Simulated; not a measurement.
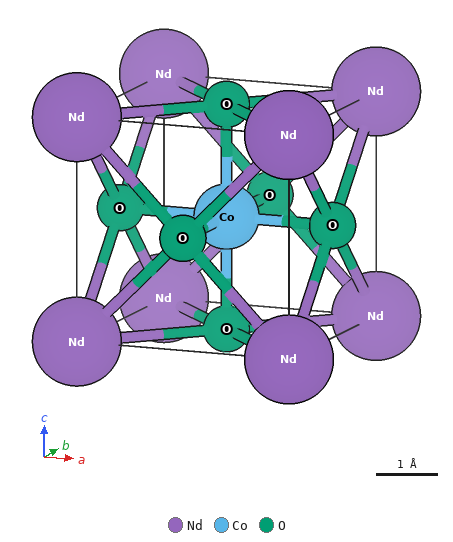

The structure (ball-and-stick view of the cell of the calculation, seen slightly off an axis).

## NdCoO3: single-point calculation (part 1 of 2)

NdCoO3 (Pm-3m, 5 atoms in the cell), computed with DFT PBEsol+U, spin-orbit coupling, plane waves, PAW, Ueff = 8 eV on Nd atom 1 f; Ueff = 8 eV on Co atom 2 d.

The structure was built on a prototype by a generator; it need not be a known phase. The run did not end well. It belongs to a series of runs on one base structure; here: canted directions free.

**Log**
```
Warning: output.stress: scf.convergence.dr2_threshold = 1e-7 eV (the SCF's general default) is looser than the 5e-10 eV advised for a printed stress (1e-10 eV for each atom of the cell: 5). What an SCF threshold leaves in a stress goes as its square root, and in the free energy as the threshold itself, and one threshold admits the most on a small cell: of the crystals measured, under no hybrid functional and no lock of the moments, on runs that ended without the residual-converged pass, on stresses that held no estimate of that error, the worst erred by over 100 MPa in a component at 1e-7 eV an atom and by under 5 at 1e-10. Set scf.convergence.dr2_threshold to 5e-10 eV or tighter. The threshold is an SCF's pass mark: one that does not reach it within its budget of iterations ends unconverged, or closes short of it on a stop that the run arms, and scf.convergence.dr2_threshold's page says what that costs each kind of run
Nd: projections on atomic orbitals take those of the free atom [Kr 4d10] 4f4 5s2 5p6 5d0 6s2, of charge +0.00 (hamiltonian.pseudopotentials.projection_atoms); the dataset's partial waves leave at most 1.0e-3 of an orbital's norm unspanned inside its sphere
Co: projections on atomic orbitals take those of the free atom [Ne] 3s2 3p6 3d7 4s2, of charge +0.00 (hamiltonian.pseudopotentials.projection_atoms); the dataset's partial waves leave at most 1.4e-9 of an orbital's norm unspanned inside its sphere
O: projections on atomic orbitals take those of the free atom [He] 2s2 2p4, of charge +0.00 (hamiltonian.pseudopotentials.projection_atoms); the dataset's partial waves leave at most 1.5e-11 of an orbital's norm unspanned inside its sphere
band count auto-derived: 66, from the close of a first SCF at 60 (N_el = 49.0; filled up to band 49; 60 by the electrons, moments and atoms)
Engine: dft, aarch64-unknown-linux-gnu
Pseudopotentials: kind: paw_fr
Pseudopotential: Nd, paw_fr, valence charge 14, recommended cutoff 420 eV (normal), Nd.paw#standard-fr
Pseudopotential: Co, paw_fr, valence charge 17, recommended cutoff 420 eV (normal), Co.paw#standard-fr
Pseudopotential: O, paw_fr, valence charge 6, recommended cutoff 420 eV (normal), O.paw#standard-fr
Functional definition: PBEsol
  exchange = pbesol_x
  correlation = pbesol_c
Crystal: 5 atoms, lattice volume = 53.582 Å³
Basis set: ecut = 420 eV, 1021 PW (Γ), exchange–correlation on 54×54×54 points (8 copies of the dense FFT grid, shifted against one another)
Bands: 60, of which v1, the nominal top of the filled ones, is band 49 counted from 1 (48 counted from 0)
Symmetry: 2 space group operations + 2 with time reversal
Magnetic group: BNS 10.46 (UNI 53), of the structure as read, at distance tolerance 3.8e-5 Å
k-points: 39 of 125 (time reversal used)
Projection manifold: j_resolved (fully-relativistic pseudo-atomic orbitals)
Non-local potential: Nd, projectors of the file, l = 0: 3, l = 1: 4, l = 2: 4, l = 3: 6
Non-local potential: Co, projectors of the file, l = 0: 3, l = 1: 4, l = 2: 6, l = 3: 2
Non-local potential: O, projectors of the file, l = 0: 2, l = 1: 4, l = 2: 2
PAW form: soft (Blöchl's): semilocal exchange-correlation on the pseudo side does not see the compensation charge
PAW frozen core: Nd, regenerated for the run's functional, and the local potential with it (the file was generated under x = pbe(κ = 0.804, μ = 0.2195149727645171), c = pbe(β = 0.06672455060314922))
PAW frozen core: Co, regenerated for the run's functional, and the local potential with it (the file was generated under x = pbe(κ = 0.804, μ = 0.2195149727645171), c = pbe(β = 0.06672455060314922))
PAW frozen core: O, regenerated for the run's functional, and the local potential with it (the file was generated under x = pbe(κ = 0.804, μ = 0.2195149727645171), c = pbe(β = 0.06672455060314922))
PAW one-centre angular grid: Nd, 590 points (default); XC on 64 Gauss nodes
PAW one-centre angular grid: Co, 590 points (default); XC on 64 Gauss nodes
PAW one-centre angular grid: O, 110 points (default); XC on 64 Gauss nodes
Initial density: superposition of atomic densities (chi_scale 0.1, normalization cell, long waves kept (reshape's long-wave potential 0.00 eV rms))
Starting moments: Σ|m| = 7 μB on 2 of 5 sites
Initial wavefunctions: pseudopotential atomic-orbital guess
Functional: x = pbesol(κ = 0.804, μ = 0.12345679012345678), c = pbesol(β = 0.046)
SCF iter   1: F=—  HF=-14014.001064 eV  |F-HF|=—  |Δ(HF+E_count)|=         —  Δρ=2.79e-1  dr2=7.61e0  dr2_m=9.97e0  ethr=3.10e-3  |M|=3.50e0 ∫|m|=7.26e0 μB  |m|>n=0.0e0 m-floor=0.0e0 τ_xc=3.3e-2 mc-row=0.0e0  β_m=0.30  ⟨swp⟩=5.1  Hψ=9920  notcnv=0
preconditioner: auto → Kerker (q_TF=auto, 2.688 Å⁻¹)  [metal: Δε(μ)=0.004 eV  Ē_g=10.711 eV  σ=0.050 eV  W_gap=0.05  n_scr=18 (ndim 8)  ℏωp=31.7 eV  f_vac=0.000  D(μ)=10.26/eV (n_scr^D=178)]
spin=Noncollinear: Kerker preconditioning applied to the charge; magnetization (m_x, m_y, m_z) channels mix plain (no charge-response kernel on spin).
SCF iter   2: F=—  HF=-14014.437072 eV  |F-HF|=—  |Δ(HF+E_count)|=   4.36e-1  Δρ=1.58e-1  dr2=1.05e0  dr2_m=3.33e0  ethr=3.10e-3  |M|=3.61e0 ∫|m|=7.11e0 μB  |m|>n=0.0e0 m-floor=0.0e0 τ_xc=2.0e-2 mc-row=0.0e0  β_m=1.00  ⟨swp⟩=4.6  Hψ=5026  notcnv=0  defer=91
preconditioner: auto → Resta (q_TF=auto, 2.688 Å⁻¹)  ε∞=8.1  [insulator: Δε(μ)=0.543 eV  Ē_g=11.868 eV  σ=0.050 eV  W_gap=1.00  n_scr=18 (ndim 8)  ℏωp=31.7 eV  f_vac=0.000  D(μ)=0.00/eV (n_scr^D=0)  ε∞_Penn≈8.1]
spin=Noncollinear: Resta preconditioning applied to the charge; magnetization (m_x, m_y, m_z) channels mix plain (no charge-response kernel on spin).
SCF iter   3: F=—  HF=-14014.550247 eV  |F-HF|=—  |Δ(HF+E_count)|=   1.13e-1  Δρ=1.05e-1  dr2=5.17e-1  dr2_m=1.49e0  ethr=2.14e-3  |M|=3.61e0 ∫|m|=7.10e0 μB  |m|>n=0.0e0 m-floor=0.0e0 τ_xc=1.0e-1 mc-row=0.0e0  β_m=0.30  ⟨swp⟩=2.7  Hψ=3785  notcnv=0  defer=190
SCF iter   4: F=—  HF=-14014.624038 eV  |F-HF|=—  |Δ(HF+E_count)|=   7.38e-2  Δρ=7.87e-2  dr2=8.32e-2  dr2_m=8.36e-1  ethr=1.06e-3  |M|=3.61e0 ∫|m|=7.09e0 μB  |m|>n=0.0e0 m-floor=0.0e0 τ_xc=6.5e-2 mc-row=0.0e0  β_m=0.30  ⟨swp⟩=3.9  Hψ=4767  notcnv=0  defer=187
SCF iter   5: F=—  HF=-14014.735362 eV  |F-HF|=—  |Δ(HF+E_count)|=   1.11e-1  Δρ=5.60e-2  dr2=1.50e-2  dr2_m=4.25e-1  ethr=1.70e-4  |M|=3.61e0 ∫|m|=7.07e0 μB  |m|>n=0.0e0 m-floor=0.0e0 τ_xc=4.2e-2 mc-row=0.0e0  β_m=0.30  ⟨swp⟩=4.6  Hψ=4971  notcnv=0  defer=168
SCF iter   6: F=—  HF=-14014.800845 eV  |F-HF|=—  |Δ(HF+E_count)|=   6.55e-2  Δρ=3.91e-2  dr2=4.98e-3  dr2_m=2.09e-1  ethr=3.06e-5  |M|=3.61e0 ∫|m|=7.07e0 μB  |m|>n=0.0e0 m-floor=0.0e0 τ_xc=2.8e-2 mc-row=0.0e0  β_m=0.30  ⟨swp⟩=4.3  Hψ=5068  notcnv=0  defer=169
SCF iter   7: F=—  HF=-14014.831204 eV  |F-HF|=—  |Δ(HF+E_count)|=   3.04e-2  Δρ=2.79e-2  dr2=9.91e-4  dr2_m=1.08e-1  ethr=1.02e-5  |M|=3.61e0 ∫|m|=7.07e0 μB  |m|>n=0.0e0 m-floor=0.0e0 τ_xc=2.0e-2 mc-row=0.0e0  β_m=0.30  ⟨swp⟩=3.0  Hψ=4915  notcnv=0  defer=170
Mixer restart at iter 7: flushing history
spin-set hold released at iteration 7 (site moments contracting): the magnetisation degrees of freedom join the quasi-Newton model from the next iteration; the mixer history was flushed
SCF iter   8: F=—  HF=-14014.847076 eV  |F-HF|=—  |Δ(HF+E_count)|=   1.59e-2  Δρ=1.99e-2  dr2=3.15e-4  dr2_m=5.48e-2  ethr=2.02e-6  |M|=3.61e0 ∫|m|=7.07e0 μB  |m|>n=0.0e0 m-floor=0.0e0 τ_xc=1.4e-2 mc-row=0.0e0  β_m=0.65  ⟨swp⟩=2.9  Hψ=4542  notcnv=0  defer=170
SCF iter   9: F=—  HF=-14014.863892 eV  |F-HF|=—  |Δ(HF+E_count)|=   1.68e-2  Δρ=5.98e-4  dr2=8.02e-5  dr2_m=5.84e-5  ethr=6.42e-7  |M|=3.60e0 ∫|m|=7.07e0 μB  |m|>n=0.0e0 m-floor=0.0e0 τ_xc=4.5e-3 mc-row=0.0e0  β_m=0.65  ⟨swp⟩=3.6  Hψ=5849  notcnv=0  defer=170
Mixer restart at iter 9: flushing history
SCF iter  10: F=—  HF=-14014.870185 eV  |F-HF|=—  |Δ(HF+E_count)|=         —  Δρ=7.01e-4  dr2=1.38e-4  dr2_m=7.55e-5  ethr=1.64e-7  |M|=3.60e0 ∫|m|=7.07e0 μB  |m|>n=0.0e0 m-floor=0.0e0 τ_xc=4.5e-3 mc-row=0.0e0  β_m=0.65  ⟨swp⟩=2.2  Hψ=2869  notcnv=0  defer=170
SCF iter  11: F=—  HF=-14015.309450 eV  |F-HF|=—  |Δ(HF+E_count)|=   4.39e-1  Δρ=1.74e-2  dr2=1.34e-1  dr2_m=4.48e-2  ethr=1.64e-7  |M|=3.56e0 ∫|m|=7.00e0 μB  |m|>n=0.0e0 m-floor=0.0e0 τ_xc=4.4e-3 mc-row=0.0e0  β_m=0.82  ⟨swp⟩=7.5  Hψ=8723  notcnv=0  defer=174
SCF iter  12: F=—  HF=-14015.432949 eV  |F-HF|=—  |Δ(HF+E_count)|=   1.23e-1  Δρ=1.02e-2  dr2=2.49e-2  dr2_m=4.22e-3  ethr=1.64e-7  |M|=3.58e0 ∫|m|=7.03e0 μB  |m|>n=0.0e0 m-floor=0.0e0 τ_xc=5.2e-3 mc-row=0.0e0  β_m=0.86  ⟨swp⟩=6.7  Hψ=10456  notcnv=0  defer=166
SCF iter  13: F=—  HF=-14015.472084 eV  |F-HF|=—  |Δ(HF+E_count)|=   3.91e-2  Δρ=1.81e-2  dr2=1.32e-1  dr2_m=3.69e-2  ethr=1.64e-7  |M|=3.48e0 ∫|m|=6.89e0 μB  |m|>n=0.0e0 m-floor=0.0e0 τ_xc=6.5e-3 mc-row=0.0e0  β_m=0.35  ⟨swp⟩=7.1  Hψ=9444  notcnv=0  defer=172  recentre
SCF iter  14: F=—  HF=-14015.456308 eV  |F-HF|=—  |Δ(HF+E_count)|=   1.58e-2  Δρ=6.02e-3  dr2=9.62e-3  dr2_m=5.98e-4  ethr=1.64e-7  |M|=3.55e0 ∫|m|=6.99e0 μB  |m|>n=0.0e0 m-floor=0.0e0 τ_xc=6.8e-3 mc-row=0.0e0  β_m=0.73  ⟨swp⟩=6.4  Hψ=8942  notcnv=0  defer=171
SCF iter  15: F=—  HF=-14015.510985 eV  |F-HF|=—  |Δ(HF+E_count)|=   5.47e-2  Δρ=1.10e-2  dr2=2.13e-2  dr2_m=2.01e-2  ethr=1.64e-7  |M|=3.40e0 ∫|m|=6.79e0 μB  |m|>n=0.0e0 m-floor=0.0e0 τ_xc=9.4e-3 mc-row=0.0e0  β_m=0.24  ⟨swp⟩=5.8  Hψ=8749  notcnv=0  defer=161  recentre
SCF iter  16: F=—  HF=-14015.490034 eV  |F-HF|=—  |Δ(HF+E_count)|=   2.10e-2  Δρ=7.16e-3  dr2=9.11e-3  dr2_m=8.40e-3  ethr=1.64e-7  |M|=3.45e0 ∫|m|=6.85e0 μB  |m|>n=0.0e0 m-floor=0.0e0 τ_xc=8.4e-3 mc-row=0.0e0  β_m=0.41  ⟨swp⟩=5.3  Hψ=7557  notcnv=0  defer=160
SCF iter  17: F=—  HF=-14015.541018 eV  |F-HF|=—  |Δ(HF+E_count)|=   5.10e-2  Δρ=1.21e-2  dr2=3.14e-2  dr2_m=2.40e-2  ethr=1.64e-7  |M|=3.36e0 ∫|m|=6.70e0 μB  |m|>n=0.0e0 m-floor=0.0e0 τ_xc=1.1e-2 mc-row=0.0e0  β_m=0.19  ⟨swp⟩=6.2  Hψ=8377  notcnv=0  defer=161
SCF iter  18: F=—  HF=-14015.584155 eV  |F-HF|=—  |Δ(HF+E_count)|=   4.31e-2  Δρ=8.27e-3  dr2=1.09e-2  dr2_m=1.11e-2  ethr=1.64e-7  |M|=3.31e0 ∫|m|=6.59e0 μB  |m|>n=0.0e0 m-floor=0.0e0 τ_xc=1.2e-2 mc-row=0.0e0  β_m=0.63  ⟨swp⟩=6.1  Hψ=9167  notcnv=0  defer=164
SCF iter  19: F=—  HF=-14015.606527 eV  |F-HF|=—  |Δ(HF+E_count)|=   2.24e-2  Δρ=1.28e-2  dr2=3.19e-2  dr2_m=2.79e-2  ethr=1.64e-7  |M|=3.06e0 ∫|m|=6.15e0 μB  |m|>n=0.0e0 m-floor=0.0e0 τ_xc=1.9e-2 mc-row=0.0e0  β_m=0.49  ⟨swp⟩=7.3  Hψ=11916  notcnv=0  defer=174  recentre
SCF iter  20: F=—  HF=-14015.613321 eV  |F-HF|=—  |Δ(HF+E_count)|=   6.79e-3  Δρ=8.87e-3  dr2=1.81e-3  dr2_m=1.32e-2  ethr=1.64e-7  |M|=3.16e0 ∫|m|=6.32e0 μB  |m|>n=0.0e0 m-floor=0.0e0 τ_xc=1.5e-2 mc-row=0.0e0  β_m=0.93  ⟨swp⟩=5.7  Hψ=9421  notcnv=0  defer=163
SCF iter  21: F=—  HF=-14015.628713 eV  |F-HF|=—  |Δ(HF+E_count)|=   1.54e-2  Δρ=1.05e-2  dr2=3.55e-2  dr2_m=1.46e-2  ethr=1.64e-7  |M|=3.09e0 ∫|m|=6.17e0 μB  |m|>n=0.0e0 m-floor=0.0e0 τ_xc=1.7e-2 mc-row=0.0e0  β_m=0.30  ⟨swp⟩=6.2  Hψ=9373  notcnv=0  defer=164  recentre
SCF iter  22: F=—  HF=-14015.600372 eV  |F-HF|=—  |Δ(HF+E_count)|=   2.83e-2  Δρ=1.87e-2  dr2=9.99e-2  dr2_m=2.19e-2  ethr=1.64e-7  |M|=3.13e0 ∫|m|=6.17e0 μB  |m|>n=0.0e0 m-floor=0.0e0 τ_xc=1.7e-2 mc-row=0.0e0  β_m=0.98  ⟨swp⟩=5.5  Hψ=8694  notcnv=0  defer=213
SCF iter  23: F=—  HF=-14015.528710 eV  |F-HF|=—  |Δ(HF+E_count)|=   7.17e-2  Δρ=2.39e-2  dr2=1.87e-1  dr2_m=4.68e-2  ethr=1.64e-7  |M|=3.04e0 ∫|m|=6.00e0 μB  |m|>n=0.0e0 m-floor=0.0e0 τ_xc=1.9e-2 mc-row=0.0e0  β_m=0.99  ⟨swp⟩=6.4  Hψ=9445  notcnv=0  defer=213
SCF iter  24: F=—  HF=-14015.629220 eV  |F-HF|=—  |Δ(HF+E_count)|=   1.01e-1  Δρ=1.07e-2  dr2=2.44e-2  dr2_m=1.80e-2  ethr=1.64e-7  |M|=3.09e0 ∫|m|=6.15e0 μB  |m|>n=0.0e0 m-floor=0.0e0 τ_xc=1.7e-2 mc-row=0.0e0  β_m=0.85  ⟨swp⟩=6.8  Hψ=10622  notcnv=0  defer=192
SCF iter  25: F=—  HF=-14015.633792 eV  |F-HF|=—  |Δ(HF+E_count)|=   4.57e-3  Δρ=3.47e-3  dr2=3.69e-3  dr2_m=2.51e-3  ethr=1.64e-7  |M|=3.11e0 ∫|m|=6.18e0 μB  |m|>n=0.0e0 m-floor=0.0e0 τ_xc=1.6e-2 mc-row=0.0e0  β_m=0.92  ⟨swp⟩=5.8  Hψ=8907  notcnv=0  defer=184
SCF iter  26: F=—  HF=-14015.632898 eV  |F-HF|=—  |Δ(HF+E_count)|=   8.94e-4  Δρ=1.01e-2  dr2=3.48e-3  dr2_m=1.62e-2  ethr=1.64e-7  |M|=3.13e0 ∫|m|=6.15e0 μB  |m|>n=0.0e0 m-floor=0.0e0 τ_xc=1.7e-2 mc-row=0.0e0  β_m=0.88  ⟨swp⟩=5.5  Hψ=8575  notcnv=0  defer=173  recentre
SCF iter  27: F=—  HF=-14015.641998 eV  |F-HF|=—  |Δ(HF+E_count)|=   9.10e-3  Δρ=3.46e-3  dr2=1.82e-3  dr2_m=1.79e-3  ethr=1.64e-7  |M|=3.12e0 ∫|m|=6.15e0 μB  |m|>n=0.0e0 m-floor=0.0e0 τ_xc=1.7e-2 mc-row=0.0e0  β_m=0.94  ⟨swp⟩=4.6  Hψ=6990  notcnv=0  defer=173
SCF iter  28: F=—  HF=-14015.644107 eV  |F-HF|=—  |Δ(HF+E_count)|=   2.11e-3  Δρ=1.38e-3  dr2=5.82e-4  dr2_m=3.93e-4  ethr=1.64e-7  |M|=3.12e0 ∫|m|=6.15e0 μB  |m|>n=0.0e0 m-floor=0.0e0 τ_xc=1.7e-2 mc-row=0.0e0  β_m=0.96  ⟨swp⟩=4.6  Hψ=6718  notcnv=0  defer=169
SCF iter  29: F=—  HF=-14015.649173 eV  |F-HF|=—  |Δ(HF+E_count)|=   5.07e-3  Δρ=1.95e-3  dr2=8.15e-4  dr2_m=5.85e-4  ethr=1.64e-7  |M|=3.13e0 ∫|m|=6.14e0 μB  |m|>n=0.0e0 m-floor=0.0e0 τ_xc=1.8e-2 mc-row=0.0e0  β_m=0.98  ⟨swp⟩=5.2  Hψ=7037  notcnv=0  defer=165
SCF iter  30: F=—  HF=-14015.652083 eV  |F-HF|=—  |Δ(HF+E_count)|=   2.91e-3  Δρ=6.45e-4  dr2=1.13e-4  dr2_m=6.03e-5  ethr=1.64e-7  |M|=3.14e0 ∫|m|=6.13e0 μB  |m|>n=0.0e0 m-floor=0.0e0 τ_xc=1.8e-2 mc-row=0.0e0  β_m=0.99  ⟨swp⟩=4.3  Hψ=6478  notcnv=0  defer=165
SCF iter  31: F=—  HF=-14015.653802 eV  |F-HF|=—  |Δ(HF+E_count)|=         —  Δρ=4.89e-4  dr2=5.01e-5  dr2_m=2.61e-5  ethr=1.64e-7  |M|=3.16e0 ∫|m|=6.13e0 μB  |m|>n=0.0e0 m-floor=0.0e0 τ_xc=1.8e-2 mc-row=0.0e0  β_m=0.99  ⟨swp⟩=6.4  Hψ=8323  notcnv=0  defer=166
SCF iter  32: F=—  HF=-14015.655474 eV  |F-HF|=—  |Δ(HF+E_count)|=   1.67e-3  Δρ=3.99e-4  dr2=2.85e-5  dr2_m=2.84e-5  ethr=1.02e-7  |M|=3.16e0 ∫|m|=6.13e0 μB  |m|>n=0.0e0 m-floor=0.0e0 τ_xc=1.8e-2 mc-row=0.0e0  β_m=0.38  ⟨swp⟩=4.8  Hψ=6385  notcnv=0  defer=165
SCF iter  33: F=—  HF=-14015.656027 eV  |F-HF|=—  |Δ(HF+E_count)|=   5.53e-4  Δρ=3.80e-4  dr2=9.28e-6  dr2_m=2.80e-5  ethr=5.81e-8  |M|=3.20e0 ∫|m|=6.13e0 μB  |m|>n=0.0e0 m-floor=0.0e0 τ_xc=1.8e-2 mc-row=0.0e0  β_m=1.00  ⟨swp⟩=4.2  Hψ=5829  notcnv=0  defer=165
SCF iter  34: F=—  HF=-14015.657353 eV  |F-HF|=—  |Δ(HF+E_count)|=   1.33e-3  Δρ=3.23e-4  dr2=1.12e-5  dr2_m=2.50e-5  ethr=1.89e-8  |M|=3.22e0 ∫|m|=6.13e0 μB  |m|>n=0.0e0 m-floor=0.0e0 τ_xc=1.8e-2 mc-row=0.0e0  β_m=0.35  ⟨swp⟩=5.4  Hψ=6720  notcnv=0  defer=165
SCF iter  35: F=—  HF=-14015.657670 eV  |F-HF|=—  |Δ(HF+E_count)|=   3.18e-4  Δρ=5.10e-4  dr2=8.16e-6  dr2_m=4.57e-5  ethr=1.89e-8  |M|=3.32e0 ∫|m|=6.13e0 μB  |m|>n=0.0e0 m-floor=0.0e0 τ_xc=1.9e-2 mc-row=0.0e0  β_m=0.46  ⟨swp⟩=6.5  Hψ=7950  notcnv=0  defer=165
SCF iter  36: F=—  HF=-14015.658568 eV  |F-HF|=—  |Δ(HF+E_count)|=   8.98e-4  Δρ=1.05e-3  dr2=1.12e-5  dr2_m=1.78e-4  ethr=1.67e-8  |M|=3.50e0 ∫|m|=6.13e0 μB  |m|>n=0.0e0 m-floor=0.0e0 τ_xc=2.4e-2 mc-row=0.0e0  β_m=0.59  ⟨swp⟩=7.3  Hψ=9525  notcnv=0  defer=165
SCF iter  37: F=—  HF=-14015.661814 eV  |F-HF|=—  |Δ(HF+E_count)|=   3.25e-3  Δρ=1.50e-3  dr2=2.07e-5  dr2_m=3.71e-4  ethr=1.67e-8  |M|=3.73e0 ∫|m|=6.14e0 μB  |m|>n=0.0e0 m-floor=0.0e0 τ_xc=2.8e-2 mc-row=0.0e0  β_m=0.39  ⟨swp⟩=7.8  Hψ=10621  notcnv=0  defer=165
SCF iter  38: F=—  HF=-14015.665239 eV  |F-HF|=—  |Δ(HF+E_count)|=   3.42e-3  Δρ=1.02e-3  dr2=1.09e-4  dr2_m=2.11e-4  ethr=1.67e-8  |M|=3.77e0 ∫|m|=6.14e0 μB  |m|>n=0.0e0 m-floor=0.0e0 τ_xc=1.9e-2 mc-row=0.0e0  β_m=0.28  ⟨swp⟩=7.1  Hψ=10332  notcnv=0  defer=165  recentre
```

Run time: the run behind this (5 atoms in its input) was stopped at its time limit after 4 min of wall time on 4 threads of Arm Neoverse V2, with a peak memory of 1.4 GiB. Launch command: `dft run input.yaml --threads 4 --pin off --max-ram 6144MiB --backend cpu --events-out ev --progress --plain --runs-dir out`. The host was shared, and the program was a development build.
